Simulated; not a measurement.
System: BSe (built on the sites of a database entry of GaS), space group R-3m.

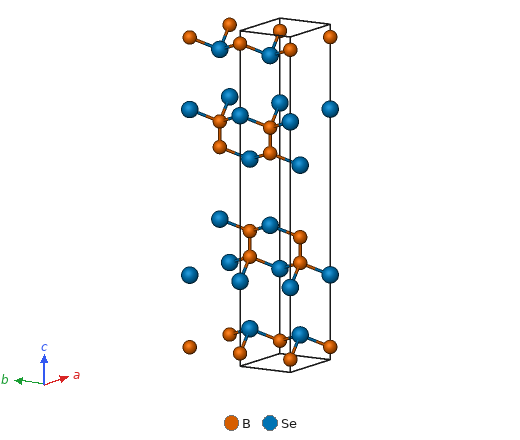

The structure (boron orange, selenium blue). Bonds to atoms that aren't drawn are left out. 1×2×1 conventional cells are drawn. Some periodic images of atoms are drawn too.

Symmetry: R-3m, No. 166, trigonal system. The conventional cell has a = 3.238 Å, b = 3.238 Å, c = 21.951 Å, α = 90.00°, β = 90.00°, γ = 120.00°. B has 1 B at 1.68 Å and 3 Se at 2.09 Å nearest. Nearest to Se lie 3 B at 2.09 Å. Farther neighbours and most contacts between anions are not listed.

```
B Se
1.0
     1.61924    0.93487    7.31705
    -1.61924    0.93487    7.31705
     0.00000   -1.86973    7.31705
B Se
2 2
Direct
  0.96173 0.96173 0.96173
  0.03827 0.03827 0.03827
  0.25301 0.25301 0.25301
  0.74699 0.74699 0.74699
```

Level of theory: DFT PBEsol, scalar-relativistic, plane waves, PAW. Run with cutoff 420 eV, 9×9×9 k-mesh, fixed occupations. With the field response the log warns that the k mesh is coarse for the force constants too, so the frequencies may not be converged. The starting cell was built on a prototype and not taken from a measurement, so the phase need not exist.

Q: Predict the Born charge (rows field, columns displacement).

Neutrality makes the Born charges add up to zero. The most electronegative element, Se, alone carries negative charge. Symmetry leaves 2 kinds of site among the 4 atoms, and equivalent atoms share their principal values. Mean Born charge (rows field, columns displacement): B1 0.6300, Se3 -0.6300 e.

Born charge (rows field, columns displacement) (e), principal values of the symmetric part by kind of site:

| atom | atoms with these values | low | middle | high | mean |
| --- | --- | --- | --- | --- | --- |
| B1 | 2 | 0.0518 | 0.9191 | 0.9191 | 0.6300 |
| Se3 | 2 | -0.9191 | -0.9191 | -0.0518 | -0.6300 |

In full for Se3:

```
-0.9191  0.0000  0.0000
 0.0000 -0.9191  0.0000
 0.0000  0.0000 -0.0518
```

Run time: 4.2 min on 8 threads of Intel Xeon Platinum 8581C at 2.10GHz (Emerald Rapids), shared host (DFPT phonons and Raman tensors, PBEsol, BSe, 4 atoms, k-mesh 9×9×9, cutoff 420 eV).

[Logs are printed without paths, hosts, clocks, repeated set-up lines and the standing remarks that a program may print on its own settings, such as how far it seeks lower states.]

[Hosts, paths, dates, database ids (printed as entryN), source tags and the programs' standing remarks are cut or masked in the printed files.]
